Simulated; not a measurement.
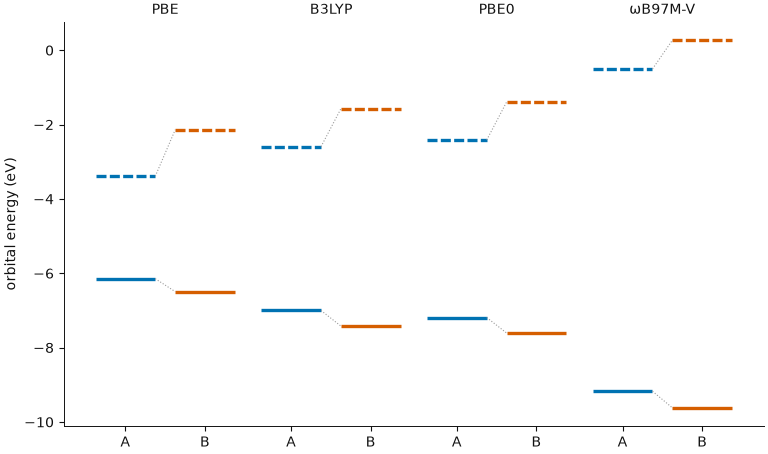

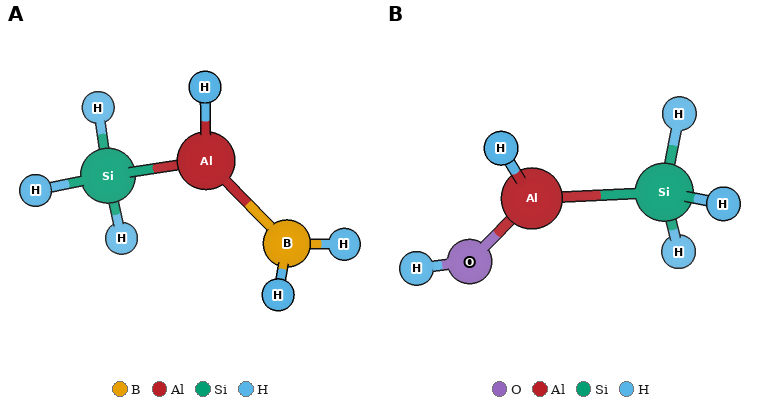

One change: A, AlBSiH₆ (SMILES [BH2][AlH][SiH3]), becomes B, AlSiH₅O (SMILES [OH][AlH][SiH3]). BH₂ on Al is replaced by OH. HOMO (solid) and LUMO (dashed) computed in def2-TZVPP at PBE0-D4/def2-TZVP geometries, both minima by their frequencies, gas phase. Empty levels above zero depend strongly on the basis.

What does the change do to HOMO and LUMO?

Answer. PBE: the HOMO falls by 0.35 eV, the LUMO rises by 1.25 eV, and the separation goes from 2.76 to 4.35 eV. B3LYP: the HOMO falls by 0.42 eV, the LUMO rises by 1.02 eV, and the separation goes from 4.41 to 5.85 eV. PBE0: the HOMO falls by 0.42 eV, the LUMO rises by 1.02 eV, and the separation goes from 4.78 to 6.22 eV. ωB97M-V: the HOMO falls by 0.45 eV, the LUMO rises by 0.77 eV, and the separation goes from 8.67 to 9.89 eV.

Do the functionals agree on the effect?

Answer. They agree on the direction for both levels; the HOMO shift lies between −0.45 and −0.35 eV and the LUMO shift between 0.77 and 1.25 eV, while the separations themselves differ by up to 5.9 eV between functionals.
